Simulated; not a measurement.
## LiGeF3 (model cell, started as cubic perovskite with Ge in the octahedra): phonon inputs changed

Aim: a phonon run on LiGeF3 (model cell, started as cubic perovskite with Ge in the octahedra) at the usual settings, then tests of other inputs against it.

Main program and level: unnamed code; DFT r2SCAN, scalar-relativistic, plane waves, PAW; PAW set soft_1.

The structure was built from a prototype and need not be the compound's stable phase.

### 1. Set-up

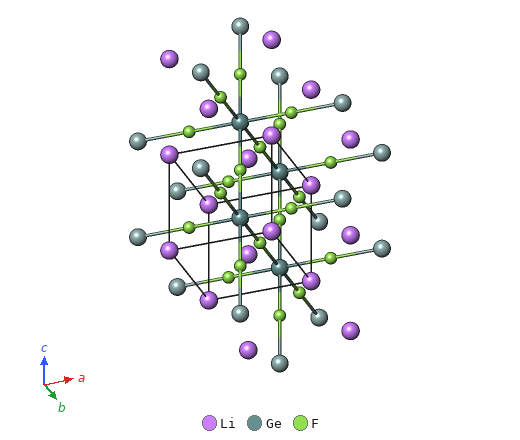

The starting structure, seen from a free direction (lithium purple, germanium teal, fluorine green). 1×2×2 cells are drawn. Some periodic images of atoms are drawn too.

Coordinates:

```cif
data_structure
_symmetry_space_group_name_H-M 'P 1'
_symmetry_Int_Tables_number 1
_cell_length_a 4.3401
_cell_length_b 4.3401
_cell_length_c 4.3401
_cell_angle_alpha 90.000
_cell_angle_beta 90.000
_cell_angle_gamma 90.000
_cell_volume 81.75
loop_
_atom_site_label
_atom_site_type_symbol
_atom_site_fract_x
_atom_site_fract_y
_atom_site_fract_z
_atom_site_occupancy
Li1 Li 0.00000 0.00000 0.00000 1
Ge2 Ge 0.50000 0.50000 0.50000 1
F3 F 0.50000 0.50000 0.00000 1
F4 F 0.50000 0.00000 0.50000 1
F5 F 0.00000 0.50000 0.50000 1
```

### 2. Zone-centre response

The cell comes from relaxations at this level that are not shown. The zone centre comes first: it holds the modes that light can see, as far as symmetry allows. The response to a homogeneous field gives the Born charges and the dielectric tensor.

Contents of input.yaml:

```yaml
crystal:
  lattice:
    - [4.3400973773, 0.0, 0.0]
    - [0.0, 4.3400973773, 0.0]
    - [0.0, 0.0, 4.3400973773]
  atoms:
    - { symbol: Li, position: [0.0, 0.0, 0.0] }
    - { symbol: Ge, position: [0.5, 0.5, 0.5] }
    - { symbol: F, position: [0.5, 0.5, 0.0] }
    - { symbol: F, position: [0.5, 0.0, 0.5] }
    - { symbol: F, position: [0.0, 0.5, 0.5] }
kpoints:
  mp_grid: { grid: [12, 12, 12] }
hamiltonian:
  xc: r2scan
  pseudopotentials: { kind: paw, paw: { folder: soft_1 } }
scf:
  occupations: { method: fixed }
output:
  eigenvalues: true
phonons:
  method: dfpt
  dielectric: true
  rigid_motions: translations
```

On the command line:

```sh
$ dft run input.yaml --threads 8 --pin off --max-ram 16384MiB --backend cpu --events-out ev --progress --plain --runs-dir out
```

Numbers of over 12 decimals in the logs are rounded to 6 here.

Output:

```text
Engine: dft, x86_64-unknown-linux-gnu
Pseudopotentials: kind: paw
Pseudopotential: Li, paw, valence charge 3, recommended cutoff 500 eV (meta_gga), soft_1/Li.paw
Pseudopotential: Ge, paw, valence charge 14, recommended cutoff 500 eV (meta_gga), soft_1/Ge.paw
Pseudopotential: F, paw, valence charge 7, recommended cutoff 500 eV (meta_gga), soft_1/F.paw
Functional definition: r2SCAN
  parameter k0 = 0.174
  parameter k1 = 0.065
  parameter a1 = 4.9479
  exchange = r2scan_x(k0 = k0, k1 = k1, a1 = a1)
  correlation = r2scan_c
Crystal: 5 atoms, lattice volume = 81.752 Å³
Basis set: ecut = 500 eV, 2103 PW (Γ), exchange–correlation on 320×320×320 points (1000 copies of the dense FFT grid, shifted against one another)
Bands: 24, of which v1, the nominal top of the filled ones, is band 19 counted from 1 (18 counted from 0)
Symmetry: 48 space group operations
k-points: 518 of 1728 (irreducible under 2 space group operations, time reversal used)
Non-local potential: Li, projectors of the file, l = 0: 3, l = 1: 2, l = 2: 1
Non-local potential: Ge, projectors of the file, l = 0: 2, l = 1: 2, l = 2: 3, l = 3: 1
Non-local potential: F, projectors of the file, l = 0: 2, l = 1: 2, l = 2: 1
PAW form: soft (Blöchl's): semilocal exchange-correlation on the pseudo side does not see the compensation charge
PAW frozen core: Ge, regenerated for the run's functional (the file was generated under x = pbe(κ = 0.804, μ = 0.219515), c = pbe(β = 0.066725))
PAW frozen core: F, regenerated for the run's functional (the file was generated under x = pbe(κ = 0.804, μ = 0.219515), c = pbe(β = 0.066725))
PAW one-centre angular grid: Li, 302 points (default); XC on 295 of its mesh's 2161 points in the sphere
PAW one-centre angular grid: Ge, 590 points (default); XC on 160 Gauss nodes
PAW one-centre angular grid: F, 302 points (default); XC on 160 Gauss nodes
Initial density: superposition of atomic densities (chi_scale 0.1, normalization cell), built separately for each of the 2 bonded fragments (scf.initial_density.interfragment_charge_transfer: auto; true builds it for the cell as a whole; a typed value also counts as a typed key of the start: scf.initial_density.chi_scale says what that changes, if anything)
Initial wavefunctions: pseudopotential atomic-orbital guess
Functional: x = r2scan, c = r2scan; τ floored in thin density (d = 2e-4 eV/Å³)
SCF iter   1: F=—  HF=-6940.836441 eV  |F-HF|=—  |Δ(HF+E_count)|=         —  Δρ=7.38e-2  dr2=4.75e0  dr2_τ=2.86e-2  ethr=3.10e-3  ⟨swp⟩=4.8  Hψ=51941  notcnv=0  defer=1410
preconditioner: auto → Resta (q_TF=auto, 2.401 Å⁻¹)  ε∞=4.3  [insulator: Δε(μ)=1.163 eV  Ē_g=10.176 eV  n_scr=18 (ndim 8)  ℏωp=18.4 eV  f_vac=0.011  ε∞_Penn≈4.3]
SCF iter   2: F=—  HF=-6939.347831 eV  |F-HF|=—  |Δ(HF+E_count)|=    1.49e0  Δρ=3.10e-2  dr2=1.39e0  dr2_τ=2.20e-2  ethr=3.10e-3  ⟨swp⟩=2.8  Hψ=28636  notcnv=0  defer=1165
SCF iter   3: F=—  HF=-6938.978446 eV  |F-HF|=—  |Δ(HF+E_count)|=   3.69e-1  Δρ=1.76e-2  dr2=3.76e-1  dr2_τ=1.19e-2  ethr=3.10e-3  ⟨swp⟩=2.2  Hψ=23985  notcnv=0  defer=1016
SCF iter   4: F=—  HF=-6938.891760 eV  |F-HF|=—  |Δ(HF+E_count)|=   8.67e-2  Δρ=5.27e-3  dr2=4.07e-2  dr2_τ=6.28e-4  ethr=9.89e-4  ⟨swp⟩=4.0  Hψ=21615  notcnv=0  defer=1541
SCF iter   5: F=—  HF=-6938.893921 eV  |F-HF|=—  |Δ(HF+E_count)|=   2.16e-3  Δρ=3.99e-3  dr2=8.57e-3  dr2_τ=4.75e-4  ethr=1.07e-4  ⟨swp⟩=2.3  Hψ=27931  notcnv=0  defer=1533
SCF iter   6: F=—  HF=-6938.891424 eV  |F-HF|=—  |Δ(HF+E_count)|=   2.50e-3  Δρ=9.50e-4  dr2=6.60e-4  dr2_τ=2.77e-5  ethr=2.26e-5  ⟨swp⟩=2.0  Hψ=22285  notcnv=0  defer=1543
SCF iter   7: F=—  HF=-6938.892150 eV  |F-HF|=—  |Δ(HF+E_count)|=   7.26e-4  Δρ=2.70e-4  dr2=5.33e-5  dr2_τ=3.10e-6  ethr=1.74e-6  ⟨swp⟩=2.0  Hψ=22803  notcnv=0  defer=1543
SCF iter   8: F=—  HF=-6938.892170 eV  |F-HF|=—  |Δ(HF+E_count)|=   2.00e-5  Δρ=4.06e-5  dr2=1.20e-6  dr2_τ=4.45e-8  ethr=1.40e-7  ⟨swp⟩=2.0  Hψ=22366  notcnv=0  defer=1453
SCF iter   9: F=—  HF=-6938.892171 eV  |F-HF|=—  |Δ(HF+E_count)|=   1.72e-6  Δρ=9.52e-6  dr2=5.35e-8  dr2_τ=3.25e-9  ethr=3.17e-9  ⟨swp⟩=2.0  Hψ=22009  notcnv=0  defer=553
SCF iter  10: F=—  HF=-6938.892172 eV  |F-HF|=—  |Δ(HF+E_count)|=   8.56e-8  Δρ=1.64e-6  dr2=2.57e-9  dr2_τ=6.23e-11  ethr=1.41e-10  ⟨swp⟩=2.0  Hψ=21756  notcnv=0  defer=555
SCF iter  11: F=—  HF=-6938.892172 eV  |F-HF|=—  |Δ(HF+E_count)|=   3.55e-9  Δρ=4.69e-7  dr2=1.18e-10  dr2_τ=8.72e-12  ethr=6.78e-12  ⟨swp⟩=2.0  Hψ=21756  notcnv=0  defer=555
SCF iter  12: F=-6938.892172 eV  HF=-6938.892172 eV  |F-HF|=3.27e-11  |Δ(HF+E_count)|=  8.73e-11  Δρ=1.84e-7  dr2=1.92e-11  dr2_τ=9.81e-13  ethr=1.00e-12  ⟨swp⟩=11.8  Hψ=68633  notcnv=0
SCF 1 converged in 12 iterations: F = -6938.892172 eV  dr2 = 1.92e-11
  greatest PAW one-centre occupation: 0.999 electrons in one spin orbital (limit 2), on the Li atom at site 0 (counted from 0), in its partial waves of l = 0
DFPT response loops at Γ: preconditioner auto → none (the input reference at scf.mixing.eps_inf says where Resta's filter doesn't serve); β = 0.50; Broyden in place of MSR1
── the response to a field inside a basis, on 12×12×12 k-points: an SCF that follows is theirs, and a resumed run solves both again ──
Bands: 20, of which v1, the nominal top of the filled ones, is band 19 counted from 1 (18 counted from 0)
k-points: 56 of 1728
Initial density: handed on by an earlier stage of this run
Initial wavefunctions: pseudopotential atomic-orbital guess (no wavefunctions were taken with the density)
Eigensolver: Dense (56 Hₖ)
SCF iter   1: F=—  HF=-6938.886976 eV  |F-HF|=—  |Δ(HF+E_count)|=         —  Δρ=1.20e-4  dr2=1.54e-6  dr2_τ=5.15e-6  ethr=1.00e-1
preconditioner: auto → Resta (q_TF=auto, 2.401 Å⁻¹)  ε∞=3.0  [insulator: Δε(μ)=1.634 eV  Ē_g=17.487 eV  n_scr=18 (ndim 8)  ℏωp=24.6 eV  f_vac=0.291  ε∞_Penn≈3.0]
SCF iter   2: F=—  HF=-6938.886980 eV  |F-HF|=—  |Δ(HF+E_count)|=   3.32e-6  Δρ=6.37e-5  dr2=3.92e-7  dr2_τ=6.00e-7  ethr=4.06e-9
SCF iter   3: F=—  HF=-6938.886978 eV  |F-HF|=—  |Δ(HF+E_count)|=   1.57e-6  Δρ=1.74e-5  dr2=1.23e-7  dr2_τ=2.33e-8  ethr=1.03e-9
SCF iter   4: F=-6938.886977 eV  HF=-6938.886977 eV  |F-HF|=4.60e-9  |Δ(HF+E_count)|=   7.84e-7  Δρ=2.84e-6  dr2=2.37e-9  dr2_τ=5.01e-10  ethr=3.25e-10
SCF 1 converged in 4 iterations: F = -6938.886977 eV  dr2 = 2.37e-9
DFPT response loops at Γ: mixed as the last ones told, above
SCF converged after 12 iterations
Free energy (F): -6938.892172 eV
Harris-Foulkes:  -6938.892172 eV  (|F-HF|=3.27e-11)
Internal energy: -6938.892172 eV  (E = F + TS)
E sigma→0 (E₀):  -6938.892172 eV
Fermi energy:    4.737982 eV
--- Per-component energies (eV) ---
  E_band       = -475.245119
  E_kinetic    = 701.630610
  E_local      = -5003.896886  (includes V_loc(G=0)·N_el)
  E_nonlocal   = 449.361218
  E_hartree    = 2149.062625
  E_xc         = -304.325504
  E_vxc        = -419.173270  (∫ρ·V_xc dr)
  E_paw        = -2661.554976  (= ΣΔE_a)
  E_vpaw       = -531.519441  (= ΣTr[D̂ρ^β])
  E_aug_tail   = 0.001122  (compensation charges beyond the density's cutoff)
  E_vtau       = 30.226351  (kinetic-family band-sum trace: ∫τ·v_τ [+ j·A + Jᵃ·Aᵃ] dr)
  E_ewald      = -2267.990445
  E_core_change = -1.179936  (= ΣΔE_core)
  E_smearing   = -0.000000  (= −TS)
  E_closure    = -0.000000  (closes the sum)
  Σ components = -6938.892172   (vs F -6938.892172, Δ=0.00e0)
--- Band table (eV; the first three rows and the last of 518) ---
  k-point 0: bands = [... 15 lower, -1.3184, -1.3075, -1.3075, -1.3075, 6.1644, 10.2633, 10.2633, 10.2633, ... 1 higher]
  k-point 1: bands = [... 15 lower, -1.3143, -1.3106, -1.3106, -1.0403, 6.2176, 10.0035, 10.2681, 10.2681, ... 1 higher]
  k-point 2: bands = [... 15 lower, -1.3329, -1.3091, -1.3091, -0.4561, 6.3645, 9.4397, 10.2841, 10.2841, ... 1 higher]
  k-point 517: bands = [... 15 lower, -0.8871, -0.8871, -0.8871, 4.7380, 6.9069, 6.9069, 6.9069, 8.6974, ... 1 higher]
--- Phonons (Γ-DFPT): 4 representative perturbations + reference, on 518 of 1728 k-points (Σ response iterations 25) ---
  k mesh reduced under 2 symmetry operations, with k and −k counted as one. Each operation leaves every solved perturbation unchanged. A smaller set is not considered because the functional reads the kinetic-energy density
  ASR residual: 2.345e-4 → 0.000e0 eV/Å²; symmetrization residual: 4.540e-6 eV/Å²
  ASR residual per site (eV/Å²): 2.35e-4 4.54e-5 1.05e-4 1.05e-4 1.05e-4
  Γ frequencies (cm⁻¹): -308.10 -308.10 -308.10 -216.47 -216.47 -216.47 -83.78 -83.78 -83.78 0.00 0.00 0.00 155.43 155.43 155.43
  ε∞ (high-frequency dielectric tensor):
        3.424750    -0.000000     0.000000
       -0.000000     3.424750     0.000000
        0.000000     0.000000     3.424750
  softest optical mode at Γ: -308.10 cm⁻¹; the repairs (sum rule, projections) moved no ω² at Γ by more than (3.44 cm⁻¹)²
  Born effective charges Z* (e; rows j = field, columns β = displacement):
    site 0:
         1.24126   -0.00000    0.00000
         0.00000    1.24126   -0.00000
        -0.00000    0.00000    1.24126
    site 1:
         3.77829    0.00000    0.00000
         0.00000    3.77829    0.00000
        -0.00000    0.00000    3.77829
    site 2:
        -0.39021   -0.00000   -0.00000
         0.00000   -0.39021   -0.00000
        -0.00000    0.00000   -4.23914
    site 3:
        -0.39021    0.00000    0.00000
         0.00000   -4.23914   -0.00000
         0.00000    0.00000   -0.39021
    site 4:
        -4.23914   -0.00000    0.00000
        -0.00000   -0.39021   -0.00000
        -0.00000    0.00000   -0.39021
  Z* charge neutrality: 9.204e-4 e pre-enforcement
  solved inside a basis spanned on kpoints, on 12×12×12 k-points, its susceptibility summed on 16×16×16: ε∞ is read to err by 8.9e-3, Z* by 1.8e-2 e (field_mesh: kpoints solves on kpoints); Z* is corrected for what the basis lacks
  optical modes at Γ without the LO–TO term, one row a degenerate level:
      ω (cm⁻¹)  modes    IR ((D/Å)²/amu)
       -308.10      3            54.3301
       -216.47      3            37.7433
        -83.78      3             0.0000
        155.43      3             3.4722
  optical modes at Γ + LO–TO along q̂ = [1.0000, 0.0000, 0.0000]:
      ω (cm⁻¹)  modes    IR ((D/Å)²/amu)
       -308.10      2            36.2201
       -263.16      1             0.3270
       -216.47      2            25.1622
        -83.78      3             0.0000
        137.41      1             0.3759
        155.43      2             2.3148
        418.77      1            31.1456
  optical modes at Γ + LO–TO along q̂ = [0.0000, 1.0000, 0.0000]:
      ω (cm⁻¹)  modes    IR ((D/Å)²/amu)
       -308.10      2            36.2201
       -263.16      1             0.3270
       -216.47      2            25.1622
        -83.78      3             0.0000
        137.41      1             0.3759
        155.43      2             2.3148
        418.77      1            31.1456
  optical modes at Γ + LO–TO along q̂ = [0.0000, 0.0000, 1.0000]:
      ω (cm⁻¹)  modes    IR ((D/Å)²/amu)
       -308.10      2            36.2201
       -263.16      1             0.3270
       -216.47      2            25.1622
        -83.78      3             0.0000
        137.41      1             0.3759
        155.43      2             2.3148
        418.77      1            31.1456
```

It took 3.5 min on 8 threads of AMD EPYC 7B13 (Zen 3), shared host; peak memory 11 GiB; 26 min of CPU time.

Reading the cycles: dr2 is the Hartree energy of the density residual (eV), the measure of convergence; HF is the Harris–Foulkes estimate of the energy, which meets the free energy F at convergence.

This step gave:

```yaml
gap_on_the_k_mesh: 1.426 eV
volume_per_atom: 16.35 Å³
sum_rule_residual_before_enforcement: 2.35e-4 eV/Å²
miss_of_the_charge_sum_rule: 9.20e-4 e
estimated_error_of_the_dielectric_tensor: 0.008907
estimated_error_of_the_born_charges: 0.01767 e
point_group: m-3m
highest_optical_mode_at_the_zone_centre_no_lo_to_term: 155.4 cm⁻¹
lowest_optical_zone_centre_mode: -308.1 cm⁻¹
mean_high_frequency_dielectric_constant: 3.425
largest_born_charge_third_of_the_trace: 3.778 e
top_of_the_zone_centre_spectrum_with_the_field: 418.8 cm⁻¹
```

Without the LO-TO term. Patterns of degenerate modes are one choice out of their space. The modes at Γ (shares of kinetic energy by element, %) (negative means imaginary):

```csv
mode,frequency (cm⁻¹),symmetry,Li %,Ge %,F %
1,-308.1,T1u,1,5,94
2,-308.1,T1u,1,5,94
3,-308.1,T1u,1,5,94
4,-216.5,T1u,77,2,21
5,-216.5,T1u,77,2,21
6,-216.5,T1u,77,2,21
7,-83.8,T2u,0,0,100
8,-83.8,T2u,0,0,100
9,-83.8,T2u,0,0,100
10,0.0,acoustic,5,53,42
11,0.0,acoustic,5,53,42
12,0.0,acoustic,5,53,42
13,155.4,T1u,17,40,44
14,155.4,T1u,17,40,44
15,155.4,T1u,17,40,44
```

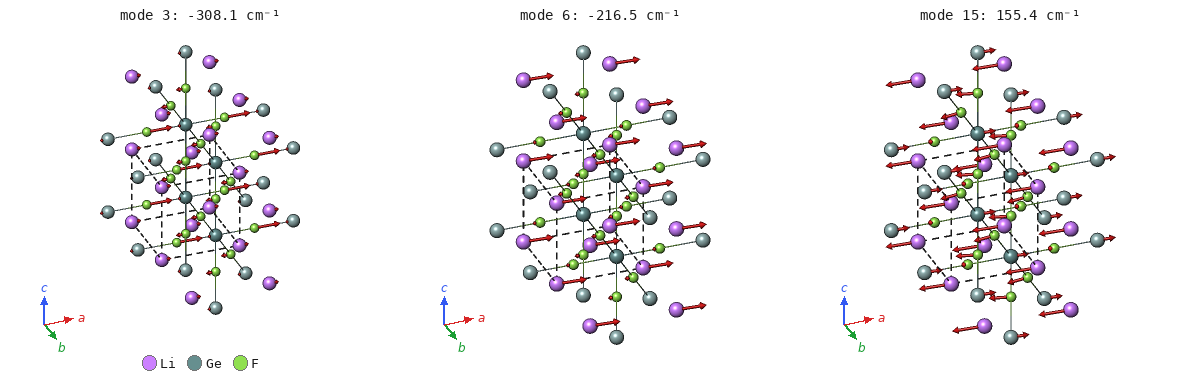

Displacement patterns of modes 3, 6 and 15 at Γ; arrows are exaggerated. 1×2×2 cells are drawn. Some periodic images of atoms are drawn too.

Before it was imposed, the acoustic sum rule was missed by 2.3e-4 eV/Å² and the charge sum rule by 9.2e-4 e. Small misses are needed for a sound result but don't prove that mesh and cutoff are converged. The lowest optical mode is imaginary, 308.1i cm⁻¹, so the energy falls along it.

[end of part 1 of 2]

[Logs are printed without paths, hosts, clocks, repeated set-up lines and the standing remarks that a program may print on its own settings, such as how far it seeks lower states.]

[Hosts, paths, dates, database ids (printed as entryN), source tags and the programs' standing remarks are cut or masked in the printed files.]
